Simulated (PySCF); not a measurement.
Single-point calculation of BCl

- system: BCl, SMILES [B]Cl
- method: CCSD(T)/6-311G**, RHF (PySCF 2.14.0)

The geometry comes from this level: GFN2-xTB.

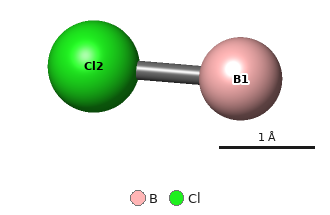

*The structure as given in the input (ball-and-stick view, seen at a tilt; atoms are numbered from 1 in the order of the input).*

## Input (job.py)
```python
# BCl
from pyscf import gto, cc

system = gto.M(
    atom='geometry.xyz',
    max_memory=1860,
    verbose=3,
    spin=0,
    basis='6-311g**',
)

mf = system.RHF()
mf.conv_tol = 1e-10
mf.kernel()
if not mf.converged:
    mf = mf.newton().run(mf.mo_coeff, mf.mo_occ)

mycc = cc.CCSD(mf, frozen=6)
mycc.kernel()
e_t = mycc.ccsd_t()
etot = mycc.e_tot + e_t
print('Final energy', etot)
mf.analyze()
```

## File geometry.xyz
```
2

B      0.000000     0.000000     0.000000
Cl     0.000000     0.000000     1.578530
```

Command:
```bash
OMP_NUM_THREADS=1 python job.py
```

## What the program printed
```
converged SCF energy = -484.128685975627
E(CCSD) = -484.3597938165761  E_corr = -0.2311078409485735
CCSD(T) correction = -0.00785594426163492
Final energy -484.3676497608377
**** MO energy ****
MO #1   energy= -104.891166363746  occ= 2
MO #2   energy= -10.6250078476185  occ= 2
MO #3   energy= -8.09276472885172  occ= 2
MO #4   energy= -8.08990708760946  occ= 2
MO #5   energy= -8.08990708760945  occ= 2
MO #6   energy= -7.69083411042814  occ= 2
MO #7   energy= -1.20408554948804  occ= 2
MO #8   energy= -0.697027991768571 occ= 2
MO #9   energy= -0.55112130484069  occ= 2
MO #10  energy= -0.551121304840567 occ= 2
MO #11  energy= -0.363708689923067 occ= 2
MO #12  energy= 0.0858746045886312 occ= 0
MO #13  energy= 0.085874604588709  occ= 0
MO #14  energy= 0.210877263362794  occ= 0
MO #15  energy= 0.320718433398166  occ= 0
MO #16  energy= 0.366735329207527  occ= 0
MO #17  energy= 0.366735329207751  occ= 0
MO #18  energy= 0.441904744670116  occ= 0
MO #19  energy= 0.485471450316537  occ= 0
MO #20  energy= 0.485471450316551  occ= 0
MO #21  energy= 0.545409649278084  occ= 0
MO #22  energy= 0.872048349696828  occ= 0
MO #23  energy= 0.872048349696945  occ= 0
MO #24  energy= 0.933791081085853  occ= 0
MO #25  energy= 0.93379108108601   occ= 0
MO #26  energy= 1.02769742031589   occ= 0
MO #27  energy= 1.17621683475516   occ= 0
MO #28  energy= 1.17621683475532   occ= 0
MO #29  energy= 1.28713357067178   occ= 0
MO #30  energy= 1.52972374303975   occ= 0
MO #31  energy= 1.52972374303997   occ= 0
MO #32  energy= 1.81550042675542   occ= 0
MO #33  energy= 2.04485110201156   occ= 0
MO #34  energy= 2.04485110201187   occ= 0
MO #35  energy= 2.31903676499527   occ= 0
MO #36  energy= 2.46398657203501   occ= 0
MO #37  energy= 2.46398657203506   occ= 0
MO #38  energy= 2.62913324523019   occ= 0
MO #39  energy= 10.3213257817374   occ= 0
MO #40  energy= 14.947757337123    occ= 0
MO #41  energy= 26.2867979926357   occ= 0
MO #42  energy= 26.2867979926359   occ= 0
MO #43  energy= 26.6292072634847   occ= 0
MO #44  energy= 219.196897928611   occ= 0
 ** Mulliken atomic charges  **
charge of    0B =     -0.12966
charge of    1Cl =      0.12966
Dipole moment(X, Y, Z, Debye):  0.00000, -0.00000,  2.17456
```

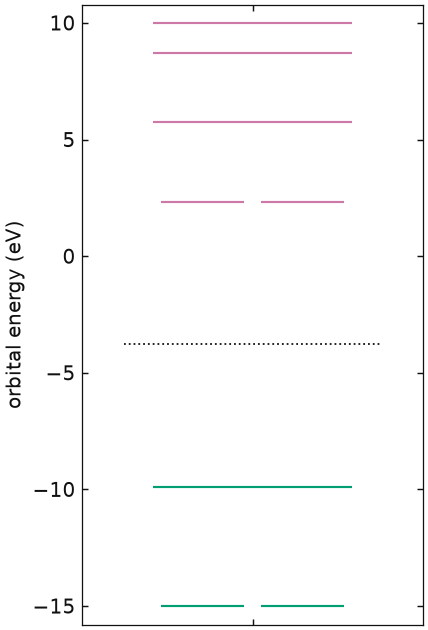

*Orbital energies near the frontier (SCF reference); the dotted line parts filled from empty levels, and levels within 0.02 eV of each other stand side by side.*

Highest filled −9.90 eV, lowest empty 2.34 eV, 12.24 eV apart.

## Key numbers

```csv
quantity,value
outcome,converged
total energy,−484.367650 hartree
SCF energy,−484.128686 hartree
correlation energy,−0.238964 hartree
(T) correction,−0.007856 hartree
basis functions,44
T1 diagnostic,0.016
HOMO of the SCF reference,−9.90 eV
LUMO of the SCF reference,2.34 eV
hardware,"1 thread of Intel Xeon (Granite Rapids), 16 GiB of memory available, shared host"
wall time,1.3 s
peak memory,0.14 GiB
```
